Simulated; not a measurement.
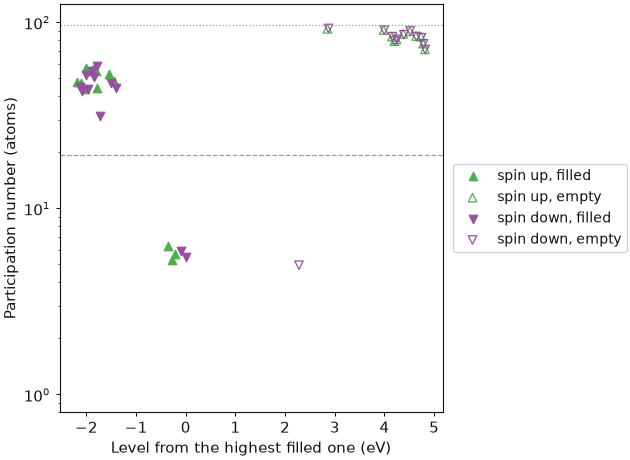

Levels near the gap of a 97-atom cell against the number of atoms over which each spreads (dotted: all atoms; dashed: a fifth of them). Host GaN with interstitial N.

Calculation on Ga48N49 (defect cell), 97 atoms in the cell, cell charge −2 e.

Level of theory: DFT, HSE06, PAW, plane waves, one k point, (0.25, 0.25, 0.25), 420 eV cutoff, Fermi-Dirac smearing of 0.01 eV.

Q: Which of these levels are localised (under the dashed line)?

A: 6 of the 48 levels shown spread over less than a fifth of the cell: −0.35 eV (spin up, filled, over about 6 atoms, mostly N), −0.29 eV (spin up, filled, over about 5 atoms, mostly N), −0.22 eV (spin up, filled, over about 6 atoms, mostly N), −0.11 eV (spin down, filled, over about 6 atoms, mostly N), 0.00 eV (spin down, filled, over about 5 atoms, mostly N) and 2.28 eV (spin down, empty, over about 5 atoms, mostly N).

Q: How far apart are the highest filled and the lowest empty level?

A: The lowest empty level lies 2.28 eV above the highest filled one.

Q: What is the spin state?

A: The cell's moment is 1.0 μB.

One k point in a finite cell, so levels carry errors of tenths of an eV.

Time and hardware: the HSE06 single point behind this (97 atoms in its input) needed 2.3 min on one NVIDIA GB300 GPU, with 8 threads of Arm Neoverse V2. Command: `dft run in.yaml --threads 8 --pin off --max-ram 118750MiB --runs-dir r --events-out ev --progress --plain --backend cuda --devices 0,`. The host was shared with other jobs. The program was a development build.
